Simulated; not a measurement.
# Molecular dynamics of BSiH$_{6}$OF (part 1 of 4)

The run: molecular dynamics of BSiH$_{6}$OF. Method and program: RKS BHLYP/6-31G*.

It belongs to a series of runs on one base structure; here: dynamics from the highest image of the converged band.

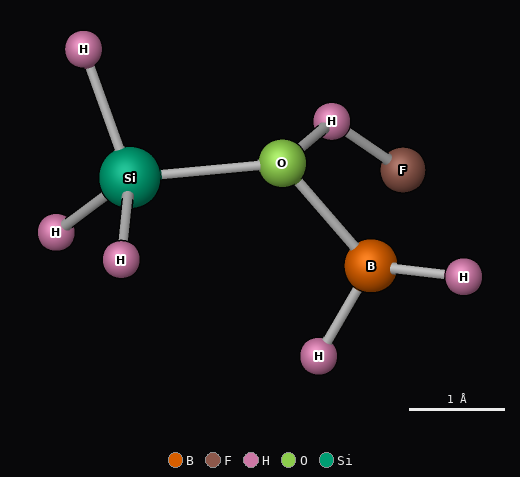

Fig. 1: The structure as given in the input (ball-and-stick view, seen at an oblique angle). Bond lengths as drawn: B–H 1.18 to 1.19 Å, B–O 1.51 Å, F–H 1.11 Å, H–O 1.27 Å, H–Si 1.47 Å and O–Si 1.67 Å.

## Input
```yaml
crystal:
  periodic: [false, false, false]
  atoms:
    - { symbol: B, position_ang: [-0.072942, -0.179856, 0.01729] }
    - { symbol: F, position_ang: [0.184173, -0.018051, 1.605653] }
    - { symbol: H, position_ang: [0.793039, 0.39318, -0.552767] }
    - { symbol: H, position_ang: [-1.215811, 0.063177, -0.204269] }
    - { symbol: O, position_ang: [0.214017, -1.647807, 0.234681] }
    - { symbol: Si, position_ang: [-0.705366, -2.958346, -0.249347] }
    - { symbol: H, position_ang: [-0.052638, -4.160255, 0.290631] }
    - { symbol: H, position_ang: [-2.075896, -2.845582, 0.28022] }
    - { symbol: H, position_ang: [-0.731967, -2.996395, -1.718951] }
    - { symbol: H, position_ang: [0.316094, -1.097565, 1.369162] }
basis:
  gaussian: { orbitals: "6-31G*" }
hamiltonian:
  xc: { name: BHLYP }
md:
  timestep: 0.5
  n_steps: 200
  ensemble: nve
  temperature: 100.0
  initial_velocities: maxwell_boltzmann
  seed: 2814
```

Run on 1 thread of Arm Neoverse V2, 24 GiB of memory available, shared host.

Launched with:
```bash
dft run input.yaml --threads 1 --pin off --max-ram 2048MiB --backend cpu --events-out ev --progress --plain --runs-dir out
```

## The program's output
```
Engine: dft, aarch64-unknown-linux-gnu
Functional definition: BHLYP
  parameter a = 0.5
  exchange = (1 - a)*b88_x + a*exact_x
  correlation = lyp_c
816 factors; integrals over basis functions are off by at most 7.1e-4 eV
mean field evaluation 1: about -13411.0337 eV, gradient 3.7e1 eV
mean field evaluation 2: about -13410.7261 eV, gradient 4.0e1 eV
mean field evaluation 4: about -13413.3505 eV, gradient 2.0e0 eV
mean field evaluation 8: about -13413.4009 eV, gradient 3.2e-2 eV
mean field -13413.40093918 eV, -492.9333925851 hartree, gradient 8.7e-5 eV, S^2 0.000000; 0 other end points of the search recorded, 0 dependent functions left out
the calculation of the forces begins
reference -13413.40109788 eV, -492.9333984172 hartree; 21, 21 occupied and 55, 55 virtual orbitals, 816 factors
md step     0: t =     0.00 fs  T =   100.0 K  F+E_penalty+E_count = -13413.40093918 eV  E_kin = 0.103408 eV  conserved = -13413.29753118 eV  (24 SCF iters)
these checks for a lower state are left out or cut short: starts, cluster_reference, orbital_swaps, neighbouring_geometries, increment
816 factors; integrals over basis functions are off by at most 7.0e-4 eV
mean field evaluation 16: about -13413.3535 eV, gradient 5.3e-1 eV
mean field -13413.39888249 eV, -492.9333170031 hartree, gradient 8.9e-6 eV, S^2 0.000000; 0 other end points of the search recorded, 0 dependent functions left out
the calculation of the forces begins
reference -13413.39904141 eV, -492.9333228433 hartree; 21, 21 occupied and 55, 55 virtual orbitals, 816 factors
md step     1: t =     0.50 fs  T =    98.0 K  F+E_penalty+E_count = -13413.39888249 eV  E_kin = 0.101376 eV  conserved = -13413.29750654 eV  (24 SCF iters)
[... from here on the SCF iterations and repeated set-up lines of each step are left out, up to the last step ...]
md step     2: t =     1.00 fs  T =    92.5 K  F+E_penalty+E_count = -13413.39304663 eV  E_kin = 0.095601 eV  conserved = -13413.29744536 eV  (24 SCF iters)
md step     3: t =     1.50 fs  T =    84.2 K  F+E_penalty+E_count = -13413.38438624 eV  E_kin = 0.087025 eV  conserved = -13413.29736139 eV  (22 SCF iters)
md step     4: t =     2.00 fs  T =    74.4 K  F+E_penalty+E_count = -13413.37422118 eV  E_kin = 0.076950 eV  conserved = -13413.29727137 eV  (23 SCF iters)
md step     5: t =     2.50 fs  T =    64.6 K  F+E_penalty+E_count = -13413.36397349 eV  E_kin = 0.066782 eV  conserved = -13413.29719174 eV  (24 SCF iters)
md step     6: t =     3.00 fs  T =    55.9 K  F+E_penalty+E_count = -13413.35490786 eV  E_kin = 0.057773 eV  conserved = -13413.29713512 eV  (24 SCF iters)
md step     7: t =     3.50 fs  T =    49.1 K  F+E_penalty+E_count = -13413.34792250 eV  E_kin = 0.050812 eV  conserved = -13413.29711014 eV  (24 SCF iters)
md step     8: t =     4.00 fs  T =    44.8 K  F+E_penalty+E_count = -13413.34341514 eV  E_kin = 0.046296 eV  conserved = -13413.29711930 eV  (24 SCF iters)
md step     9: t =     4.50 fs  T =    42.6 K  F+E_penalty+E_count = -13413.34124540 eV  E_kin = 0.044087 eV  conserved = -13413.29715837 eV  (24 SCF iters)
md step    10: t =     5.00 fs  T =    42.1 K  F+E_penalty+E_count = -13413.34079820 eV  E_kin = 0.043580 eV  conserved = -13413.29721775 eV  (24 SCF iters)
md step    11: t =     5.50 fs  T =    42.4 K  F+E_penalty+E_count = -13413.34113757 eV  E_kin = 0.043853 eV  conserved = -13413.29728412 eV  (24 SCF iters)
md step    12: t =     6.00 fs  T =    42.4 K  F+E_penalty+E_count = -13413.34122565 eV  E_kin = 0.043884 eV  conserved = -13413.29734116 eV  (24 SCF iters)
md step    13: t =     6.50 fs  T =    41.4 K  F+E_penalty+E_count = -13413.34017445 eV  E_kin = 0.042799 eV  conserved = -13413.29737502 eV  (24 SCF iters)
md step    14: t =     7.00 fs  T =    38.8 K  F+E_penalty+E_count = -13413.33747049 eV  E_kin = 0.040095 eV  conserved = -13413.29737576 eV  (24 SCF iters)
md step    15: t =     7.50 fs  T =    34.6 K  F+E_penalty+E_count = -13413.33312378 eV  E_kin = 0.035782 eV  conserved = -13413.29734152 eV  (24 SCF iters)
md step    16: t =     8.00 fs  T =    29.4 K  F+E_penalty+E_count = -13413.32768992 eV  E_kin = 0.030409 eV  conserved = -13413.29728045 eV  (23 SCF iters)
md step    17: t =     8.50 fs  T =    24.1 K  F+E_penalty+E_count = -13413.32214399 eV  E_kin = 0.024936 eV  conserved = -13413.29720810 eV  (24 SCF iters)
md step    18: t =     9.00 fs  T =    19.8 K  F+E_penalty+E_count = -13413.31763360 eV  E_kin = 0.020490 eV  conserved = -13413.29714384 eV  (24 SCF iters)
md step    19: t =     9.50 fs  T =    17.5 K  F+E_penalty+E_count = -13413.31517662 eV  E_kin = 0.018072 eV  conserved = -13413.29710453 eV  (24 SCF iters)
md step    20: t =    10.00 fs  T =    17.7 K  F+E_penalty+E_count = -13413.31539877 eV  E_kin = 0.018300 eV  conserved = -13413.29709902 eV  (25 SCF iters)
md step    21: t =    10.50 fs  T =    20.6 K  F+E_penalty+E_count = -13413.31839497 eV  E_kin = 0.021269 eV  conserved = -13413.29712573 eV  (24 SCF iters)
md step    22: t =    11.00 fs  T =    25.7 K  F+E_penalty+E_count = -13413.32375161 eV  E_kin = 0.026577 eV  conserved = -13413.29717422 eV  (23 SCF iters)
md step    23: t =    11.50 fs  T =    32.4 K  F+E_penalty+E_count = -13413.33070699 eV  E_kin = 0.033477 eV  conserved = -13413.29723012 eV  (24 SCF iters)
md step    24: t =    12.00 fs  T =    39.7 K  F+E_penalty+E_count = -13413.33837860 eV  E_kin = 0.041099 eV  conserved = -13413.29727915 eV  (24 SCF iters)
md step    25: t =    12.50 fs  T =    47.1 K  F+E_penalty+E_count = -13413.34598069 eV  E_kin = 0.048668 eV  conserved = -13413.29731236 eV  (24 SCF iters)
md step    26: t =    13.00 fs  T =    53.8 K  F+E_penalty+E_count = -13413.35296848 eV  E_kin = 0.055641 eV  conserved = -13413.29732707 eV  (24 SCF iters)
md step    27: t =    13.50 fs  T =    59.7 K  F+E_penalty+E_count = -13413.35908883 eV  E_kin = 0.061764 eV  conserved = -13413.29732522 eV  (23 SCF iters)
md step    28: t =    14.00 fs  T =    64.8 K  F+E_penalty+E_count = -13413.36435167 eV  E_kin = 0.067039 eV  conserved = -13413.29731245 eV  (24 SCF iters)
md step    29: t =    14.50 fs  T =    69.3 K  F+E_penalty+E_count = -13413.36894832 eV  E_kin = 0.071653 eV  conserved = -13413.29729482 eV  (24 SCF iters)
md step    30: t =    15.00 fs  T =    73.4 K  F+E_penalty+E_count = -13413.37315277 eV  E_kin = 0.075875 eV  conserved = -13413.29727812 eV  (24 SCF iters)
md step    31: t =    15.50 fs  T =    77.3 K  F+E_penalty+E_count = -13413.37722757 eV  E_kin = 0.079961 eV  conserved = -13413.29726687 eV  (24 SCF iters)
md step    32: t =    16.00 fs  T =    81.3 K  F+E_penalty+E_count = -13413.38135033 eV  E_kin = 0.084087 eV  conserved = -13413.29726371 eV  (23 SCF iters)
md step    33: t =    16.50 fs  T =    85.4 K  F+E_penalty+E_count = -13413.38556974 eV  E_kin = 0.088300 eV  conserved = -13413.29726933 eV  (23 SCF iters)
md step    34: t =    17.00 fs  T =    89.5 K  F+E_penalty+E_count = -13413.38979649 eV  E_kin = 0.092515 eV  conserved = -13413.29728187 eV  (22 SCF iters)
md step    35: t =    17.50 fs  T =    93.4 K  F+E_penalty+E_count = -13413.39383401 eV  E_kin = 0.096537 eV  conserved = -13413.29729708 eV  (23 SCF iters)
md step    36: t =    18.00 fs  T =    96.8 K  F+E_penalty+E_count = -13413.39744801 eV  E_kin = 0.100139 eV  conserved = -13413.29730876 eV  (24 SCF iters)
md step    37: t =    18.50 fs  T =    99.8 K  F+E_penalty+E_count = -13413.40046550 eV  E_kin = 0.103155 eV  conserved = -13413.29731040 eV  (24 SCF iters)
md step    38: t =    19.00 fs  T =   102.1 K  F+E_penalty+E_count = -13413.40287852 eV  E_kin = 0.105581 eV  conserved = -13413.29729734 eV  (23 SCF iters)
md step    39: t =    19.50 fs  T =   104.1 K  F+E_penalty+E_count = -13413.40491516 eV  E_kin = 0.107645 eV  conserved = -13413.29726996 eV  (24 SCF iters)
md step    40: t =    20.00 fs  T =   106.2 K  F+E_penalty+E_count = -13413.40703300 eV  E_kin = 0.109797 eV  conserved = -13413.29723582 eV  (24 SCF iters)
md step    41: t =    20.50 fs  T =   108.9 K  F+E_penalty+E_count = -13413.40980356 eV  E_kin = 0.112594 eV  conserved = -13413.29720950 eV  (24 SCF iters)
md step    42: t =    21.00 fs  T =   112.6 K  F+E_penalty+E_count = -13413.41369294 eV  E_kin = 0.116484 eV  conserved = -13413.29720910 eV  (25 SCF iters)
md step    43: t =    21.50 fs  T =   117.5 K  F+E_penalty+E_count = -13413.41879912 eV  E_kin = 0.121552 eV  conserved = -13413.29724723 eV  (29 SCF iters)
md step    44: t =    22.00 fs  T =   123.2 K  F+E_penalty+E_count = -13413.42467200 eV  E_kin = 0.127349 eV  conserved = -13413.29732252 eV  (30 SCF iters)
md step    45: t =    22.50 fs  T =   128.6 K  F+E_penalty+E_count = -13413.43036026 eV  E_kin = 0.132950 eV  conserved = -13413.29741006 eV  (29 SCF iters)
md step    46: t =    23.00 fs  T =   132.8 K  F+E_penalty+E_count = -13413.43479687 eV  E_kin = 0.137332 eV  conserved = -13413.29746451 eV  (29 SCF iters)
md step    47: t =    23.50 fs  T =   135.4 K  F+E_penalty+E_count = -13413.43746779 eV  E_kin = 0.140029 eV  conserved = -13413.29743924 eV  (29 SCF iters)
md step    48: t =    24.00 fs  T =   137.1 K  F+E_penalty+E_count = -13413.43906153 eV  E_kin = 0.141740 eV  conserved = -13413.29732115 eV  (30 SCF iters)
md step    49: t =    24.50 fs  T =   139.7 K  F+E_penalty+E_count = -13413.44159057 eV  E_kin = 0.144431 eV  conserved = -13413.29715973 eV  (30 SCF iters)
md step    50: t =    25.00 fs  T =   145.6 K  F+E_penalty+E_count = -13413.44759605 eV  E_kin = 0.150541 eV  conserved = -13413.29705493 eV  (24 SCF iters)
md step    51: t =    25.50 fs  T =   156.2 K  F+E_penalty+E_count = -13413.45865828 eV  E_kin = 0.161566 eV  conserved = -13413.29709245 eV  (24 SCF iters)
md step    52: t =    26.00 fs  T =   171.1 K  F+E_penalty+E_count = -13413.47416759 eV  E_kin = 0.176895 eV  conserved = -13413.29727240 eV  (24 SCF iters)
md step    53: t =    26.50 fs  T =   187.5 K  F+E_penalty+E_count = -13413.49136267 eV  E_kin = 0.193860 eV  conserved = -13413.29750221 eV  (24 SCF iters)
md step    54: t =    27.00 fs  T =   202.2 K  F+E_penalty+E_count = -13413.50672383 eV  E_kin = 0.209061 eV  conserved = -13413.29766318 eV  (29 SCF iters)
md step    55: t =    27.50 fs  T =   212.8 K  F+E_penalty+E_count = -13413.51776630 eV  E_kin = 0.220081 eV  conserved = -13413.29768563 eV  (30 SCF iters)
md step    56: t =    28.00 fs  T =   219.1 K  F+E_penalty+E_count = -13413.52412508 eV  E_kin = 0.226550 eV  conserved = -13413.29757530 eV  (30 SCF iters)
md step    57: t =    28.50 fs  T =   222.5 K  F+E_penalty+E_count = -13413.52750510 eV  E_kin = 0.230114 eV  conserved = -13413.29739116 eV  (24 SCF iters)
md step    58: t =    29.00 fs  T =   225.9 K  F+E_penalty+E_count = -13413.53079060 eV  E_kin = 0.233582 eV  conserved = -13413.29720883 eV  (24 SCF iters)
md step    59: t =    29.50 fs  T =   231.9 K  F+E_penalty+E_count = -13413.53685809 eV  E_kin = 0.239763 eV  conserved = -13413.29709496 eV  (24 SCF iters)
md step    60: t =    30.00 fs  T =   242.2 K  F+E_penalty+E_count = -13413.54750953 eV  E_kin = 0.250414 eV  conserved = -13413.29709509 eV  (23 SCF iters)
md step    61: t =    30.50 fs  T =   256.8 K  F+E_penalty+E_count = -13413.56274288 eV  E_kin = 0.265515 eV  conserved = -13413.29722764 eV  (26 SCF iters)
md step    62: t =    31.00 fs  T =   273.7 K  F+E_penalty+E_count = -13413.58048135 eV  E_kin = 0.283006 eV  conserved = -13413.29747504 eV  (30 SCF iters)
md step    63: t =    31.50 fs  T =   289.3 K  F+E_penalty+E_count = -13413.59690729 eV  E_kin = 0.299137 eV  conserved = -13413.29777027 eV  (30 SCF iters)
md step    64: t =    32.00 fs  T =   299.4 K  F+E_penalty+E_count = -13413.60758076 eV  E_kin = 0.309589 eV  conserved = -13413.29799210 eV  (29 SCF iters)
md step    65: t =    32.50 fs  T =   301.1 K  F+E_penalty+E_count = -13413.60935463 eV  E_kin = 0.311358 eV  conserved = -13413.29799653 eV  (29 SCF iters)
md step    66: t =    33.00 fs  T =   294.8 K  F+E_penalty+E_count = -13413.60252195 eV  E_kin = 0.304813 eV  conserved = -13413.29770846 eV  (30 SCF iters)
md step    67: t =    33.50 fs  T =   284.8 K  F+E_penalty+E_count = -13413.59178233 eV  E_kin = 0.294547 eV  conserved = -13413.29723563 eV  (30 SCF iters)
md step    68: t =    34.00 fs  T =   278.1 K  F+E_penalty+E_count = -13413.58444657 eV  E_kin = 0.287577 eV  conserved = -13413.29686943 eV  (24 SCF iters)
md step    69: t =    34.50 fs  T =   279.6 K  F+E_penalty+E_count = -13413.58605592 eV  E_kin = 0.289178 eV  conserved = -13413.29687786 eV  (24 SCF iters)
md step    70: t =    35.00 fs  T =   289.4 K  F+E_penalty+E_count = -13413.59648549 eV  E_kin = 0.299231 eV  conserved = -13413.29725415 eV  (24 SCF iters)
md step    71: t =    35.50 fs  T =   302.1 K  F+E_penalty+E_count = -13413.61006728 eV  E_kin = 0.312349 eV  conserved = -13413.29771825 eV  (31 SCF iters)
md step    72: t =    36.00 fs  T =   311.1 K  F+E_penalty+E_count = -13413.61969740 eV  E_kin = 0.321725 eV  conserved = -13413.29797269 eV  (31 SCF iters)
md step    73: t =    36.50 fs  T =   312.7 K  F+E_penalty+E_count = -13413.62132036 eV  E_kin = 0.323408 eV  conserved = -13413.29791242 eV  (31 SCF iters)
md step    74: t =    37.00 fs  T =   307.6 K  F+E_penalty+E_count = -13413.61567217 eV  E_kin = 0.318048 eV  conserved = -13413.29762414 eV  (31 SCF iters)
md step    75: t =    37.50 fs  T =   299.6 K  F+E_penalty+E_count = -13413.60709772 eV  E_kin = 0.309826 eV  conserved = -13413.29727206 eV  (24 SCF iters)
md step    76: t =    38.00 fs  T =   294.0 K  F+E_penalty+E_count = -13413.60104861 eV  E_kin = 0.304046 eV  conserved = -13413.29700277 eV  (24 SCF iters)
md step    77: t =    38.50 fs  T =   294.8 K  F+E_penalty+E_count = -13413.60174020 eV  E_kin = 0.304832 eV  conserved = -13413.29690829 eV  (24 SCF iters)
md step    78: t =    39.00 fs  T =   303.3 K  F+E_penalty+E_count = -13413.61064251 eV  E_kin = 0.313622 eV  conserved = -13413.29702018 eV  (24 SCF iters)
md step    79: t =    39.50 fs  T =   317.8 K  F+E_penalty+E_count = -13413.62597490 eV  E_kin = 0.328670 eV  conserved = -13413.29730538 eV  (24 SCF iters)
md step    80: t =    40.00 fs  T =   334.2 K  F+E_penalty+E_count = -13413.64328471 eV  E_kin = 0.345627 eV  conserved = -13413.29765809 eV  (24 SCF iters)
md step    81: t =    40.50 fs  T =   347.4 K  F+E_penalty+E_count = -13413.65719545 eV  E_kin = 0.359289 eV  conserved = -13413.29790657 eV  (26 SCF iters)
md step    82: t =    41.00 fs  T =   354.2 K  F+E_penalty+E_count = -13413.66410667 eV  E_kin = 0.366229 eV  conserved = -13413.29787743 eV  (31 SCF iters)
md step    83: t =    41.50 fs  T =   355.1 K  F+E_penalty+E_count = -13413.66475370 eV  E_kin = 0.367222 eV  conserved = -13413.29753219 eV  (31 SCF iters)
md step    84: t =    42.00 fs  T =   355.4 K  F+E_penalty+E_count = -13413.66458217 eV  E_kin = 0.367502 eV  conserved = -13413.29708033 eV  (24 SCF iters)
md step    85: t =    42.50 fs  T =   361.3 K  F+E_penalty+E_count = -13413.67045062 eV  E_kin = 0.373568 eV  conserved = -13413.29688311 eV  (24 SCF iters)
md step    86: t =    43.00 fs  T =   375.4 K  F+E_penalty+E_count = -13413.68528133 eV  E_kin = 0.388148 eV  conserved = -13413.29713379 eV  (23 SCF iters)
md step    87: t =    43.50 fs  T =   394.2 K  F+E_penalty+E_count = -13413.70526844 eV  E_kin = 0.407616 eV  conserved = -13413.29765195 eV  (24 SCF iters)
md step    88: t =    44.00 fs  T =   410.5 K  F+E_penalty+E_count = -13413.72250727 eV  E_kin = 0.424447 eV  conserved = -13413.29806064 eV  (31 SCF iters)
md step    89: t =    44.50 fs  T =   418.2 K  F+E_penalty+E_count = -13413.73057478 eV  E_kin = 0.432457 eV  conserved = -13413.29811805 eV  (31 SCF iters)
md step    90: t =    45.00 fs  T =   416.3 K  F+E_penalty+E_count = -13413.72829761 eV  E_kin = 0.430453 eV  conserved = -13413.29784423 eV  (31 SCF iters)
md step    91: t =    45.50 fs  T =   408.3 K  F+E_penalty+E_count = -13413.71965805 eV  E_kin = 0.422238 eV  conserved = -13413.29742006 eV  (24 SCF iters)
md step    92: t =    46.00 fs  T =   400.4 K  F+E_penalty+E_count = -13413.71112588 eV  E_kin = 0.414082 eV  conserved = -13413.29704351 eV  (24 SCF iters)
md step    93: t =    46.50 fs  T =   398.1 K  F+E_penalty+E_count = -13413.70855508 eV  E_kin = 0.411702 eV  conserved = -13413.29685274 eV  (23 SCF iters)
md step    94: t =    47.00 fs  T =   404.2 K  F+E_penalty+E_count = -13413.71493414 eV  E_kin = 0.418026 eV  conserved = -13413.29690785 eV  (23 SCF iters)
md step    95: t =    47.50 fs  T =   418.0 K  F+E_penalty+E_count = -13413.72938628 eV  E_kin = 0.432195 eV  conserved = -13413.29719155 eV  (24 SCF iters)
md step    96: t =    48.00 fs  T =   435.0 K  F+E_penalty+E_count = -13413.74746852 eV  E_kin = 0.449863 eV  conserved = -13413.29760576 eV  (24 SCF iters)
md step    97: t =    48.50 fs  T =   449.5 K  F+E_penalty+E_count = -13413.76279903 eV  E_kin = 0.464825 eV  conserved = -13413.29797368 eV  (23 SCF iters)
md step    98: t =    49.00 fs  T =   456.2 K  F+E_penalty+E_count = -13413.76988199 eV  E_kin = 0.471796 eV  conserved = -13413.29808582 eV  (31 SCF iters)
md step    99: t =    49.50 fs  T =   454.0 K  F+E_penalty+E_count = -13413.76729688 eV  E_kin = 0.469474 eV  conserved = -13413.29782302 eV  (31 SCF iters)
md step   100: t =    50.00 fs  T =   446.8 K  F+E_penalty+E_count = -13413.75932099 eV  E_kin = 0.462012 eV  conserved = -13413.29730893 eV  (24 SCF iters)
md step   101: t =    50.50 fs  T =   441.9 K  F+E_penalty+E_count = -13413.75385805 eV  E_kin = 0.456952 eV  conserved = -13413.29690579 eV  (26 SCF iters)
md step   102: t =    51.00 fs  T =   444.9 K  F+E_penalty+E_count = -13413.75699265 eV  E_kin = 0.460061 eV  conserved = -13413.29693192 eV  (24 SCF iters)
md step   103: t =    51.50 fs  T =   455.5 K  F+E_penalty+E_count = -13413.76834848 eV  E_kin = 0.471001 eV  conserved = -13413.29734782 eV  (24 SCF iters)
md step   104: t =    52.00 fs  T =   467.9 K  F+E_penalty+E_count = -13413.78165653 eV  E_kin = 0.483853 eV  conserved = -13413.29780349 eV  (24 SCF iters)
md step   105: t =    52.50 fs  T =   475.7 K  F+E_penalty+E_count = -13413.78987690 eV  E_kin = 0.491895 eV  conserved = -13413.29798150 eV  (30 SCF iters)
md step   106: t =    53.00 fs  T =   476.0 K  F+E_penalty+E_count = -13413.79002054 eV  E_kin = 0.492198 eV  conserved = -13413.29782240 eV  (30 SCF iters)
```

The BHLYP/6-31G* dynamics run behind this (10 atoms in its input) took 8.2 min of wall time on one thread of Arm Neoverse V2. The machine was shared, and the program was a development build.
